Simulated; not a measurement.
**Single-point calculation, with input and output: TlCuO$_{2}$**

System: TlCuO$_{2}$ (4 atoms in the cell).
Method: DFT, PBE, plane waves, PAW, no spin polarisation.

The structure was built on a prototype by a generator; it need not be a known phase. The geometry comes from this level: r2SCAN. It belongs to a series of runs on one base structure; here: scf.mixing.preconditioner = kerker. Figures and captions count atoms from 1; the log counts them from 0 in places.

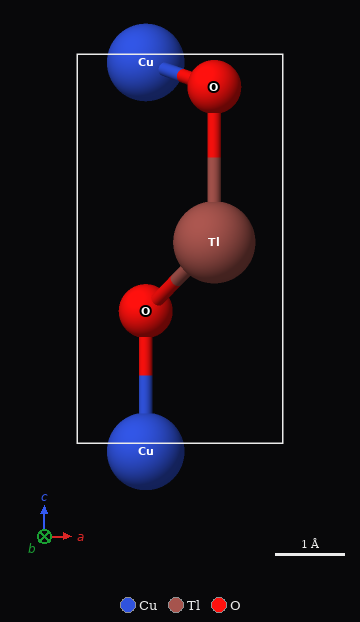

Fig. 1: The input geometry (ball-and-stick view of the cell of the calculation, along the b axis). An atom can appear more than once, as a periodic image. Near neighbours in the periodic cell (some may lie outside the picture): Cu has 4 O at 2.02 to 2.04 Å; Tl has 4 O at 2.23 to 2.26 Å; O has 1 Cu at 2.04 Å and 3 Tl at 2.23 Å; O has 3 Cu at 2.02 Å and 1 Tl at 2.26 Å.

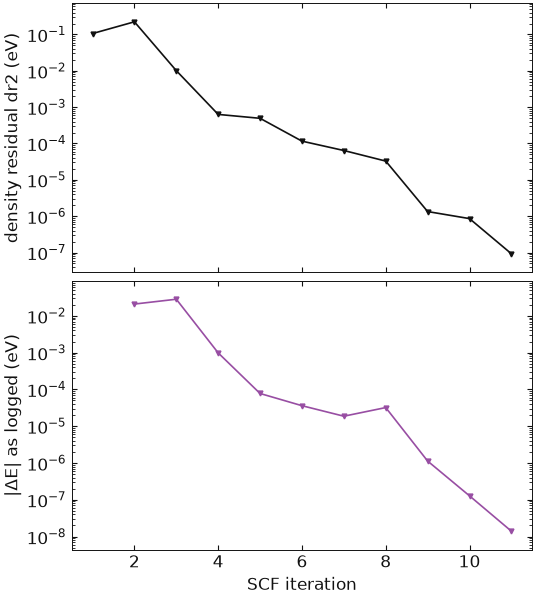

Fig. 2: Convergence of the self-consistent field: density residual dr2 and size of the energy change against the SCF iteration. The residual comes down, with one marked jump up, by a factor of about 2, at step 2.

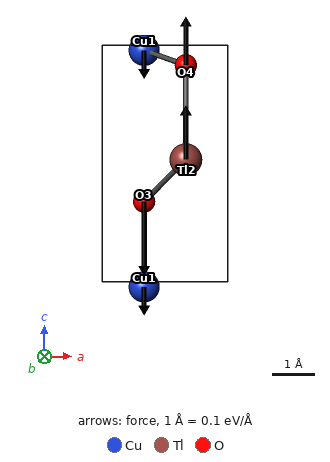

Fig. 3: Forces on the atoms as black arrows (ball-and-stick view of the cell of the calculation, along the b axis; atoms are numbered from 1 in the order of the input). The largest act on O3 (0.18 eV/Å); Tl2 (0.13 eV/Å); O4 (0.12 eV/Å); Cu1 (0.07 eV/Å). The geometry is not a stationary point of this energy.

The input and output of the run follow.

Input file:
```yaml
crystal:
  lattice:
    - [3.4494866749, 0.0, 0.0]
    - [-1.7247433374, 2.9873430905, 0.0]
    - [0.0, 0.0, 5.6468050663]
  atoms:
    - { symbol: Cu, position: [0.3333333333, 0.6666666667, -0.0213676278] }
    - { symbol: Tl, position: [0.6666666667, 0.3333333333, 0.5163361921] }
    - { symbol: O, position: [0.3333333333, 0.6666666667, 0.3393429587] }
    - { symbol: O, position: [0.6666666667, 0.3333333333, 0.9156884769] }
kpoints:
  mp_grid: { grid: [6, 6, 4] }
hamiltonian:
  xc: pbe
scf:
  occupations: { method: fermi_dirac, width: 0.02 }
  n_extra_bands: 5
  mixing: { preconditioner: kerker }
output:
  forces: true
  stress: true
  eigenvalues: true
```

Run as:
```bash
dft run input.yaml --threads 4 --pin off --max-ram 3686MiB --backend cpu --events-out ev --progress --plain --runs-dir out
```

The program's output:
```
scf.n_extra_bands = 5 over 22 filled bands (N_el = 44.0): the run solves 27 bands
Engine: dft, aarch64-unknown-linux-gnu
Pseudopotentials: kind: paw
Pseudopotential: Cu, paw, valence charge 19, recommended cutoff 420 eV (normal), Cu.paw
Pseudopotential: Tl, paw, valence charge 13, recommended cutoff 420 eV (normal), Tl.paw
Pseudopotential: O, paw, valence charge 6, recommended cutoff 420 eV (normal), O.paw
Functional definition: PBE
  parameter kappa = 0.804
  parameter beta = 0.06672455060314922
  exchange = pbe_x(kappa = kappa, mu = beta*pi^2/3)
  correlation = pbe_c(beta = beta)
Crystal: 4 atoms, lattice volume = 58.189 Å³
Basis set: ecut = 420 eV, 1123 PW (Γ), exchange–correlation on 48×48×80 points (8 copies of the dense FFT grid, shifted against one another)
Bands: 27, of which v1, the nominal top of the filled ones, is band 22 counted from 1 (21 counted from 0)
Symmetry: 6 space group operations
Space group: P3m1 (ITA 156), of the structure as read, at distance tolerance 3.9e-5 Å
k-points: 24 of 144 (time reversal used)
Non-local potential: Cu, projectors of the file, l = 0: 3, l = 1: 2, l = 2: 3, l = 3: 1
Non-local potential: Tl, projectors of the file, l = 0: 2, l = 1: 2, l = 2: 2, l = 3: 1
Non-local potential: O, projectors of the file, l = 0: 2, l = 1: 2, l = 2: 1
PAW form: soft (Blöchl's): semilocal exchange-correlation on the pseudo side does not see the compensation charge
PAW one-centre angular grid: Cu, 590 points (default); XC on 64 Gauss nodes
PAW one-centre angular grid: Tl, 590 points (default); XC on 64 Gauss nodes
PAW one-centre angular grid: O, 110 points (default); XC on 64 Gauss nodes
Initial density: superposition of atomic densities (neutral atoms: chi_scale 0, normalization atom), corrected by the library's trained network
Initial wavefunctions: pseudopotential atomic-orbital guess
Functional: x = pbe(κ = 0.804, μ = 0.2195149727645171), c = pbe(β = 0.06672455060314922)
SCF iter   1: F=—  HF=-19200.867869 eV  |F-HF|=—  |Δ(HF+E_count)|=         —  Δρ=1.55e-2  dr2=1.06e-1  ethr=1.77e-3  ⟨swp⟩=5.9  Hψ=2768  notcnv=0
SCF iter   2: F=—  HF=-19200.888778 eV  |F-HF|=—  |Δ(HF+E_count)|=   2.09e-2  Δρ=2.30e-2  dr2=2.23e-1  ethr=2.41e-4  ⟨swp⟩=2.1  Hψ=1157  notcnv=0  defer=10  recentre
SCF iter   3: F=—  HF=-19200.860438 eV  |F-HF|=—  |Δ(HF+E_count)|=   2.83e-2  Δρ=4.79e-3  dr2=1.01e-2  ethr=2.41e-4  ⟨swp⟩=2.0  Hψ=892  notcnv=0  defer=10
SCF iter   4: F=—  HF=-19200.859455 eV  |F-HF|=—  |Δ(HF+E_count)|=   9.83e-4  Δρ=8.71e-4  dr2=6.31e-4  ethr=2.30e-5  ⟨swp⟩=1.9  Hψ=877  notcnv=0  defer=10
SCF iter   5: F=—  HF=-19200.859532 eV  |F-HF|=—  |Δ(HF+E_count)|=   7.75e-5  Δρ=1.02e-3  dr2=4.93e-4  ethr=1.43e-6  ⟨swp⟩=2.4  Hψ=941  notcnv=0  defer=10
SCF iter   6: F=—  HF=-19200.859568 eV  |F-HF|=—  |Δ(HF+E_count)|=   3.61e-5  Δρ=4.80e-4  dr2=1.16e-4  ethr=1.12e-6  ⟨swp⟩=1.0  Hψ=639  notcnv=0  defer=10
SCF iter   7: F=—  HF=-19200.859550 eV  |F-HF|=—  |Δ(HF+E_count)|=   1.87e-5  Δρ=3.06e-4  dr2=6.41e-5  ethr=2.64e-7  ⟨swp⟩=2.0  Hψ=909  notcnv=0  defer=10
SCF iter   8: F=—  HF=-19200.859582 eV  |F-HF|=—  |Δ(HF+E_count)|=   3.21e-5  Δρ=2.33e-4  dr2=3.28e-5  ethr=1.46e-7  ⟨swp⟩=1.0  Hψ=638  notcnv=0  defer=10
SCF iter   9: F=—  HF=-19200.859580 eV  |F-HF|=—  |Δ(HF+E_count)|=   1.13e-6  Δρ=4.65e-5  dr2=1.34e-6  ethr=7.45e-8  ⟨swp⟩=1.5  Hψ=715  notcnv=0  defer=10
SCF iter  10: F=—  HF=-19200.859581 eV  |F-HF|=—  |Δ(HF+E_count)|=   1.28e-7  Δρ=3.86e-5  dr2=8.57e-7  ethr=3.04e-9  ⟨swp⟩=2.4  Hψ=964  notcnv=0  defer=10
SCF iter  11: F=-19200.859581 eV  HF=-19200.859581 eV  |F-HF|=6.10e-8  |Δ(HF+E_count)|=   1.40e-8  Δρ=1.37e-5  dr2=9.23e-8  ethr=2.27e-10  ⟨swp⟩=4.4  Hψ=2459  notcnv=0
SCF 1 converged in 11 iterations: F = -19200.859581 eV  dr2 = 9.23e-8
  greatest PAW one-centre occupation: 1.000 electrons in one spin orbital (limit 2), on the Cu atom at site 0 (counted from 0), in its partial waves of l = 0
SCF converged after 11 iterations
Free energy (F): -19200.859581 eV
Harris-Foulkes:  -19200.859581 eV  (|F-HF|=6.10e-8)
Internal energy: -19200.851625 eV  (E = F + TS)
E sigma→0 (E₀):  -19200.855603 eV
Entropy (-TS):   -0.007956 eV (-1.989 meV/atom)
Fermi energy:    9.965925 eV
--- Per-component energies (eV) ---
  E_band       = -460.210283
  E_kinetic    = 983.511405
  E_local      = -6963.153469  (includes V_loc(G=0)·N_el)
  E_nonlocal   = 812.261024
  E_hartree    = 2980.079207
  E_xc         = -462.487428
  E_vxc        = -439.413091  (∫ρ·V_xc dr)
  E_paw        = -12153.792249  (= ΣΔE_a)
  E_vpaw       = -813.594138  (= ΣTr[D̂ρ^β])
  E_aug_tail   = 0.005094  (compensation charges beyond the density's cutoff)
  E_ewald      = -4397.275210
  E_smearing   = -0.007956  (= −TS)
  E_closure    = -0.000000  (closes the sum)
  Σ components = -19200.859581   (vs F -19200.859581, Δ=0.00e0)
--- Forces (eV/Å), atoms counted from 1 ---
  atom   1  Cu     0.00000000     0.00000000    -0.06865609
  atom   2  Tl    -0.00000000     0.00000000     0.13013141
  atom   3  O      0.00000000     0.00000000    -0.17792170
  atom   4  O      0.00000000     0.00000000     0.11638609
  max |Σ_I F_I| component: 6.03e-5 eV/Å
--- Stress (GPa, compression-positive) ---
        4.582428      -0.000000       0.000000
       -0.000000       4.582428       0.000000
        0.000000       0.000000       4.655566
  P = ⅓ Tr σ = 4.6068 GPa (46.068 kbar)
--- Band table (eV; the first three rows and the last of 24) ---
  k-point 0: bands = ["-101.7592", "-59.1596", "-59.1496", "-59.1496", "-9.3948", "-8.5494", "-1.9272", "-1.9272", "-1.6278", "-1.3567", "-1.3567", "2.4368", "5.2633", "5.2633", "6.1119", "6.8751", "6.8751", "7.1336", "8.3846", "8.3846", "9.4223", "10.2454", "10.2454", "12.4972", "15.2823", "19.7883", "19.7883"]
  k-point 1: bands = ["-101.7592", "-59.1596", "-59.1496", "-59.1496", "-9.3584", "-8.5815", "-1.9277", "-1.9277", "-1.7048", "-1.3583", "-1.3583", "2.4873", "5.2754", "5.2754", "5.8529", "6.8721", "6.8721", "7.6916", "8.3953", "8.3953", "9.5461", "10.2284", "10.2284", "11.9852", "15.7839", "19.7001", "19.7001"]
  k-point 2: bands = ["-101.7593", "-59.1597", "-59.1496", "-59.1496", "-9.3183", "-8.6173", "-1.9282", "-1.9282", "-1.7784", "-1.3599", "-1.3599", "2.5282", "5.2872", "5.2872", "5.7190", "6.8683", "6.8683", "8.1352", "8.4064", "8.4064", "9.8142", "10.2108", "10.2108", "11.3653", "16.5137", "18.5213", "19.6161"]
  k-point 23: bands = ["-101.7591", "-59.1595", "-59.1511", "-59.1508", "-9.0440", "-8.3050", "-1.7767", "-1.5512", "-1.4692", "-1.3181", "-0.8514", "2.6989", "4.5906", "4.8718", "5.5451", "5.6217", "6.3936", "8.0038", "8.4159", "8.4708", "8.7628", "9.1790", "11.3006", "13.5154", "13.9392", "16.9197", "17.4996"]
```

Summary:

```tsv
quantity	value
outcome	converged
space group (tolerance 0.01 Å)	P3m1 (156)
electrons treated	44
free energy	−19200.8596 eV
Fermi energy	9.966 eV
band gap	none (metallic)
pressure	4.61 GPa
largest force (length of the vector)	0.178 eV/Å
hardware	4 threads of Arm Neoverse V1, 112 GiB of memory available, shared host
wall time	1.4 s (CPU time 4.9 s)
peak memory	0.38 GiB
```

Notes:

Settings chosen away from the usual ones: scf.mixing.preconditioner = kerker. The run has no spin polarisation, so a magnetic state may lie lower. Spin–orbit coupling is left out, which matters for Tl.
